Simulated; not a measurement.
# CH6O2Si: two geometries relaxed, part 3 of 4

Are the two ends of the reaction (reductive elimination) separate minima, and which lies lower? Each is relaxed from a guess. Meant to form: O2–H7; to break: Si1–O2, Si1–H7. The start is a guess near the saddle point, from which both ends are pulled out.

RHF/cc-pVDZ. The steps go on from the part before.

## (7) The output, continued: end point B relaxed

Output, continued:

```text
relax step  17: F+E_penalty+E_count = -13061.74667695 eV  Δ(F+E_penalty+E_count) = -4.693e-3 eV  max|allowed force component| = 8.257e-2 eV/Å  Δτ_max = 0.0621 Å  (33 SCF iters, accepted)
these checks for a lower state are left out or cut short: starts, cluster_reference, orbital_swaps, neighbouring_geometries, increment
955 factors; integrals over basis functions are off by at most 3.8e-4 eV
mean field evaluation 128: about -13061.7516 eV, gradient 2.7e-3 eV
mean field -13061.75163134 eV, -480.0105188785 hartree, gradient 2.5e-5 eV, S^2 0.000000; 0 other end points of the search recorded, 0 dependent functions left out
the calculation of the forces begins
reference -13061.75163134 eV, -480.0105188785 hartree; 21, 21 occupied and 69, 69 virtual orbitals, 955 factors
relax step  18: F+E_penalty+E_count = -13061.75163134 eV  Δ(F+E_penalty+E_count) = -4.954e-3 eV  max|allowed force component| = 1.445e-1 eV/Å  Δτ_max = 0.0746 Å  (33 SCF iters, accepted)
these checks for a lower state are left out or cut short: starts, cluster_reference, orbital_swaps, neighbouring_geometries, increment
955 factors; integrals over basis functions are off by at most 3.9e-4 eV
mean field -13061.75799206 eV, -480.0107526306 hartree, gradient 3.0e-5 eV, S^2 0.000000; 0 other end points of the search recorded, 0 dependent functions left out
the calculation of the forces begins
reference -13061.75799206 eV, -480.0107526306 hartree; 21, 21 occupied and 69, 69 virtual orbitals, 955 factors
relax step  19: F+E_penalty+E_count = -13061.75799206 eV  Δ(F+E_penalty+E_count) = -6.361e-3 eV  max|allowed force component| = 2.534e-1 eV/Å  Δτ_max = 0.1097 Å  (32 SCF iters, accepted)
these checks for a lower state are left out or cut short: starts, cluster_reference, orbital_swaps, neighbouring_geometries, increment
955 factors; integrals over basis functions are off by at most 4.1e-4 eV
mean field -13061.75609232 eV, -480.0106828164 hartree, gradient 2.2e-5 eV, S^2 0.000000; 0 other end points of the search recorded, 0 dependent functions left out
the calculation of the forces begins
reference -13061.75609232 eV, -480.0106828164 hartree; 21, 21 occupied and 69, 69 virtual orbitals, 955 factors
relax step  20: F+E_penalty+E_count = -13061.75609232 eV  Δ(F+E_penalty+E_count) = +1.900e-3 eV  max|allowed force component| = 5.758e-1 eV/Å  Δτ_max = 0.1405 Å  (33 SCF iters, rejected (line search))
these checks for a lower state are left out or cut short: starts, cluster_reference, orbital_swaps, neighbouring_geometries, increment
955 factors; integrals over basis functions are off by at most 3.9e-4 eV
mean field -13061.76450981 eV, -480.0109921535 hartree, gradient 2.4e-5 eV, S^2 0.000000; 0 other end points of the search recorded, 0 dependent functions left out
the calculation of the forces begins
reference -13061.76450981 eV, -480.0109921535 hartree; 21, 21 occupied and 69, 69 virtual orbitals, 955 factors
relax step  21: F+E_penalty+E_count = -13061.76450981 eV  Δ(F+E_penalty+E_count) = -6.518e-3 eV  max|allowed force component| = 9.874e-2 eV/Å  Δτ_max = 0.0703 Å  (32 SCF iters, accepted)
these checks for a lower state are left out or cut short: starts, cluster_reference, orbital_swaps, neighbouring_geometries, increment
955 factors; integrals over basis functions are off by at most 4.0e-4 eV
mean field -13061.76915431 eV, -480.0111628359 hartree, gradient 2.7e-5 eV, S^2 0.000000; 0 other end points of the search recorded, 0 dependent functions left out
the calculation of the forces begins
reference -13061.76915431 eV, -480.0111628359 hartree; 21, 21 occupied and 69, 69 virtual orbitals, 955 factors
relax step  22: F+E_penalty+E_count = -13061.76915431 eV  Δ(F+E_penalty+E_count) = -4.645e-3 eV  max|allowed force component| = 1.261e-1 eV/Å  Δτ_max = 0.0822 Å  (32 SCF iters, accepted)
these checks for a lower state are left out or cut short: starts, cluster_reference, orbital_swaps, neighbouring_geometries, increment
955 factors; integrals over basis functions are off by at most 4.1e-4 eV
mean field evaluation 160: about -13061.6436 eV, gradient 1.4e-1 eV
mean field -13061.77160999 eV, -480.0112530804 hartree, gradient 2.1e-5 eV, S^2 0.000000; 0 other end points of the search recorded, 0 dependent functions left out
the calculation of the forces begins
reference -13061.77160999 eV, -480.0112530804 hartree; 21, 21 occupied and 69, 69 virtual orbitals, 955 factors
relax step  23: F+E_penalty+E_count = -13061.77160999 eV  Δ(F+E_penalty+E_count) = -2.456e-3 eV  max|allowed force component| = 2.861e-1 eV/Å  Δτ_max = 0.1230 Å  (33 SCF iters, accepted)
these checks for a lower state are left out or cut short: starts, cluster_reference, orbital_swaps, neighbouring_geometries, increment
955 factors; integrals over basis functions are off by at most 4.1e-4 eV
mean field -13061.77671152 eV, -480.0114405581 hartree, gradient 2.8e-5 eV, S^2 0.000000; 0 other end points of the search recorded, 0 dependent functions left out
the calculation of the forces begins
reference -13061.77671152 eV, -480.0114405581 hartree; 21, 21 occupied and 69, 69 virtual orbitals, 955 factors
relax step  24: F+E_penalty+E_count = -13061.77671152 eV  Δ(F+E_penalty+E_count) = -5.102e-3 eV  max|allowed force component| = 2.150e-1 eV/Å  Δτ_max = 0.0668 Å  (33 SCF iters, accepted)
these checks for a lower state are left out or cut short: starts, cluster_reference, orbital_swaps, neighbouring_geometries, increment
955 factors; integrals over basis functions are off by at most 4.0e-4 eV
mean field -13061.78020440 eV, -480.0115689192 hartree, gradient 2.3e-5 eV, S^2 0.000000; 0 other end points of the search recorded, 0 dependent functions left out
the calculation of the forces begins
reference -13061.78020440 eV, -480.0115689192 hartree; 21, 21 occupied and 69, 69 virtual orbitals, 955 factors
relax step  25: F+E_penalty+E_count = -13061.78020440 eV  Δ(F+E_penalty+E_count) = -3.493e-3 eV  max|allowed force component| = 7.324e-2 eV/Å  Δτ_max = 0.0243 Å  (34 SCF iters, accepted)
these checks for a lower state are left out or cut short: starts, cluster_reference, orbital_swaps, neighbouring_geometries, increment
955 factors; integrals over basis functions are off by at most 4.0e-4 eV
mean field -13061.78125937 eV, -480.0116076885 hartree, gradient 2.3e-5 eV, S^2 0.000000; 0 other end points of the search recorded, 0 dependent functions left out
the calculation of the forces begins
reference -13061.78125937 eV, -480.0116076885 hartree; 21, 21 occupied and 69, 69 virtual orbitals, 955 factors
relax step  26: F+E_penalty+E_count = -13061.78125937 eV  Δ(F+E_penalty+E_count) = -1.055e-3 eV  max|allowed force component| = 2.427e-2 eV/Å  Δτ_max = 0.0346 Å  (33 SCF iters, accepted)
these checks for a lower state are left out or cut short: starts, cluster_reference, orbital_swaps, neighbouring_geometries, increment
955 factors; integrals over basis functions are off by at most 4.0e-4 eV
mean field evaluation 192: about -13061.7817 eV, gradient 1.3e-5 eV
mean field -13061.78167026 eV, -480.0116227883 hartree, gradient 2.3e-5 eV, S^2 0.000000; 0 other end points of the search recorded, 0 dependent functions left out
the calculation of the forces begins
reference -13061.78167026 eV, -480.0116227883 hartree; 21, 21 occupied and 69, 69 virtual orbitals, 955 factors
relax step  27: F+E_penalty+E_count = -13061.78167026 eV  Δ(F+E_penalty+E_count) = -4.109e-4 eV  max|allowed force component| = 3.351e-2 eV/Å  Δτ_max = 0.0353 Å  (33 SCF iters, accepted)
these checks for a lower state are left out or cut short: starts, cluster_reference, orbital_swaps, neighbouring_geometries, increment
955 factors; integrals over basis functions are off by at most 4.0e-4 eV
mean field -13061.78180845 eV, -480.0116278669 hartree, gradient 2.3e-5 eV, S^2 0.000000; 0 other end points of the search recorded, 0 dependent functions left out
the calculation of the forces begins
reference -13061.78180845 eV, -480.0116278669 hartree; 21, 21 occupied and 69, 69 virtual orbitals, 955 factors
relax step  28: F+E_penalty+E_count = -13061.78180845 eV  Δ(F+E_penalty+E_count) = -1.382e-4 eV  max|allowed force component| = 1.924e-2 eV/Å  Δτ_max = 0.0185 Å  (34 SCF iters, accepted)
955 factors; integrals over basis functions are off by at most 4.0e-4 eV
mean field -13061.78180845 eV, -480.0116278669 hartree, gradient 2.3e-5 eV, S^2 0.000000; 1 other end points of the search recorded, 0 dependent functions left out
the calculation of the forces begins
reference -13061.78180845 eV, -480.0116278669 hartree; 21, 21 occupied and 69, 69 virtual orbitals, 955 factors
Total energy: -13061.78180845 eV, -480.0116278669 hartree
Atom 0 at     0.167565     0.030340    -0.776819 Å, force     0.000250    -0.011898     0.002642 eV/Å
Atom 1 at     0.859652    -0.032596     1.308264 Å, force     0.014693    -0.014970     0.005308 eV/Å
Atom 2 at     0.026220    -0.395805     2.397330 Å, force    -0.014712     0.002824     0.017595 eV/Å
Atom 3 at    -0.299957    -1.431080     2.306840 Å, force     0.001154     0.007897    -0.002743 eV/Å
Atom 4 at     0.557362    -0.247212     3.337813 Å, force    -0.001959     0.000233    -0.006610 eV/Å
Atom 5 at    -0.835554     0.265166     2.366241 Å, force     0.006952    -0.008013    -0.002441 eV/Å
Atom 6 at     1.680504    -0.506107     1.344172 Å, force    -0.009721     0.012182    -0.013896 eV/Å
Atom 7 at    -0.798424     1.124033    -0.297512 Å, force    -0.000607     0.000182    -0.000254 eV/Å
Atom 8 at    -0.860059    -1.312172    -0.567450 Å, force    -0.005875     0.019242     0.004670 eV/Å
Atom 9 at    -1.716908    -1.154567    -0.200478 Å, force     0.009825    -0.007679    -0.004272 eV/Å
Dipole moment:    -0.025927    -0.086126     0.945698 e Å
```

Run time: 43 s. Hardware: 1 thread of Intel Xeon Platinum 8488C (Sapphire Rapids), shared host; peak memory 0.18 GiB.

Step by step:

```
step  energy from step 1 (eV)  largest force component (eV/Å)
   1                   0.0000                          0.9680
   2                  -0.0251                          1.3700
   3                  -0.0855                          1.4375
   4                  -0.1281                          1.3230
   5                  -0.1547                          1.0223
   6                  -0.1790                          0.4403
   7                  -0.1848                          0.0740
   8                  -0.1855                          0.0477
   9                  -0.1860                          0.0824
  10                  -0.1866                          0.0618
  11                  -0.1871                          0.1066
 12x                  -0.1858                          0.3933
 13x                  -0.1799                          0.1877
  14                  -0.1882                          0.0767
  15                  -0.1907                          0.1146
 16x                  -0.1856                          0.3676
  17                  -0.1953                          0.0826
  18                  -0.2003                          0.1445
  19                  -0.2067                          0.2534
 20x                  -0.2048                          0.5758
  21                  -0.2132                          0.0987
  22                  -0.2178                          0.1261
  23                  -0.2203                          0.2861
  24                  -0.2254                          0.2150
  25                  -0.2289                          0.0732
  26                  -0.2299                          0.0243
  27                  -0.2303                          0.0335
  28                  -0.2305                          0.0192
```

Step 1 is the start. 4 steps were tried and not accepted (12, 13, 16, 20; marked x where the table lists them).

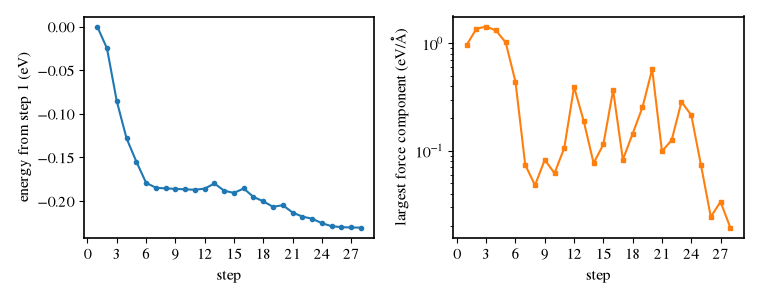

How energy and force went from step to step.

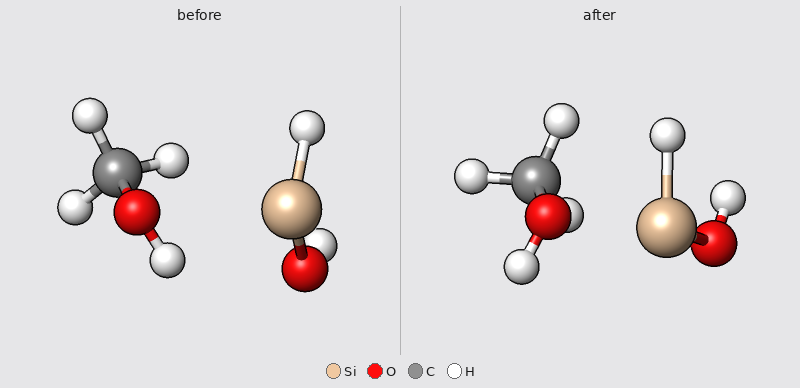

The structure before (left) and after (right), drawn at the same scale.

After: Bond lengths: O2–C3 1.419 Å, C3–H4 1.089 Å, C3–H5 1.090 Å, C3–H6 1.087 Å, O2–H7 0.948 Å, Si1–H8 1.536 Å, Si1–O9 1.704 Å, O9–H10 0.945 Å. Angles: O2–C3–H4 110.8°, O2–C3–H5 109.9°, O2–C3–H6 106.8°, H4–C3–H5 110.3°, H4–C3–H6 109.8°, H5–C3–H6 109.2°, C3–O2–H7 110.6°, H8–Si1–O9 98.2°, Si1–O9–H10 117.6°.

## (8) Frequencies at the highest image

The geometry is the highest inner image of the first converged band.

The input, input.yaml:

```yaml
crystal:
  periodic: [false, false, false]
  atoms:
    - { symbol: Si, position_ang: [0.27642, -0.171424, -0.35495] }
    - { symbol: O, position_ang: [0.598916, 0.221312, 1.45208] }
    - { symbol: C, position_ang: [0.009438, -0.415933, 2.566078] }
    - { symbol: H, position_ang: [-0.068305, -1.494299, 2.414313] }
    - { symbol: H, position_ang: [0.618273, -0.21624, 3.447183] }
    - { symbol: H, position_ang: [-0.992433, -0.013393, 2.726884] }
    - { symbol: H, position_ang: [1.471439, -0.347337, 0.70663] }
    - { symbol: H, position_ang: [-0.334971, 1.079434, -0.906733] }
    - { symbol: O, position_ang: [-0.955422, -1.307121, -0.366781] }
    - { symbol: H, position_ang: [-1.842955, -0.995002, -0.466305] }
basis:
  gaussian: { orbitals: cc-pVDZ }
hamiltonian:
  xc: hf
phonons: {}
```

The run is started by

```sh
$ dft run input.yaml --threads 1 --pin off --max-ram 2048MiB --backend cpu --events-out ev --progress --plain --runs-dir out
```

Standard output, shortened:

```text
Warning: RAYON_NUM_THREADS=1 ignored (pool sized by the plan → 1); use --threads N
[...]
Functional definition: HF
[...]
952 factors; integrals over basis functions are off by at most 3.6e-4 eV
[...]
mean field -13059.94198717 eV, -479.9440156817 hartree, gradient 2.1e-5 eV, S^2 0.000000; 0 other end points of the search recorded, 0 dependent functions left out
[...]
reference -13059.94198717 eV, -479.9440156817 hartree; 21, 21 occupied and 69, 69 virtual orbitals, 952 factors
[...]
952 factors; integrals over basis functions are off by at most 3.6e-4 eV
[...]
WARN: phonons: modes at or below zero, which the zero-point energy, F, S and C_V leave out: 1, the lowest at -2061.38 cm⁻¹. A minimum has none, and a first-order saddle one
[...]
Atom 7 at    -0.334971     1.079434    -0.906733 Å, force    -0.001104    -0.000623    -0.000902 eV/Å
Atom 8 at    -0.955422    -1.307121    -0.366781 Å, force    -0.003034    -0.015865     0.001961 eV/Å
Atom 9 at    -1.842955    -0.995002    -0.466305 Å, force     0.003183     0.008553    -0.000281 eV/Å
Dipole moment:    -0.305457     0.036550     0.218016 e Å
Vibrations: -2061.38 102.76 150.09 158.78 334.92 382.42 525.72 765.63 806.19 879.38 955.83 1019.63 1138.35 1273.24 1279.55 1582.35 1595.29 1599.48 2056.46 2234.68 3181.19 3258.22 3279.66 4157.97 cm⁻¹, zero-point energy 2.028245 eV
```

Run time: 76 s. Hardware: 1 thread of Intel Xeon Platinum 8488C (Sapphire Rapids), shared host; peak memory 0.17 GiB.

Of 24 modes, 1 is imaginary by more than 30 cm⁻¹ (2061i cm⁻¹).

(Continued in part 4 of 4.)
